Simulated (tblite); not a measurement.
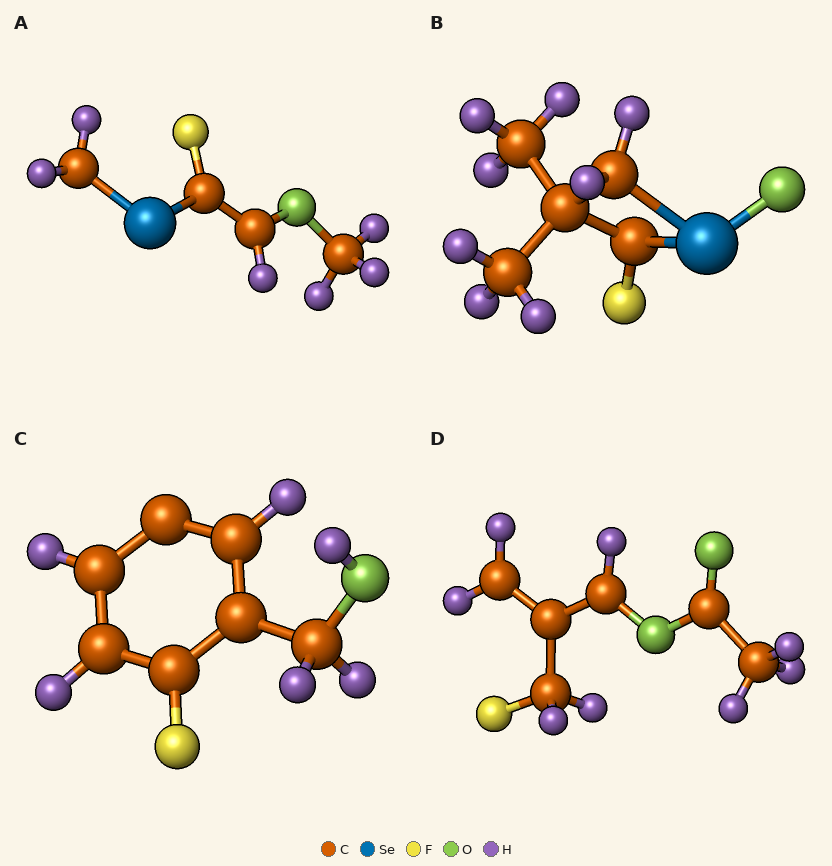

Source: calculation with tblite.

The species is neutral and a spin doublet.

Match each picture to its SMILES.
(1) CC1(C)C[Se@](=O)[C]1F
(2) [CH2][Se]/C(F)=C/OC
(3) C=C([CH]OC(C)=O)CF
(4) OCc1c[c]ccc1F

Answer. A is (2), B is (1), C is (4), D is (3).

Cost: 4 timed runs behind this (inputs of 13 to 17 atoms) needed 0.35 to 0.56 s of wall time each, on one thread of Arm Neoverse V1. The hosts were shared with other jobs, which can slow a run.
